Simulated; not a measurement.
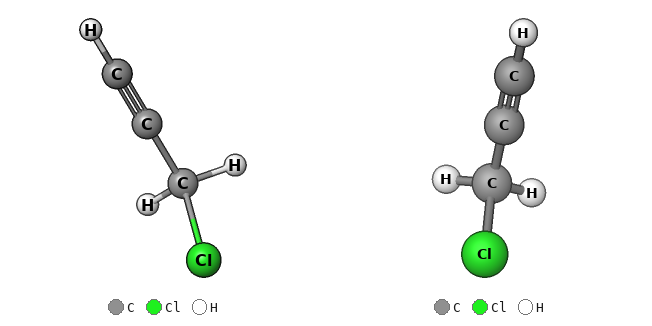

Both panels show the same species.

The geometry was computed by an optimisation with PBE0-D4/def2-TZVP. No frequency run is at hand to confirm it as a minimum.

What does the picture show?

Formula C₃H₃Cl. Its SMILES string is `C#CCCl`. It has no ring. Among its groups: alkyne, C–Cl bond. This geometry has Cs symmetry. Coordination: 2 C linear; 1 C tetrahedral.

Time and hardware: the PBE0-D4/def2-TZVP relaxation behind this (7 atoms in its input) took 23 s of wall time on 2 threads of Arm Neoverse V1. The host was shared with other jobs. The program was a development build.
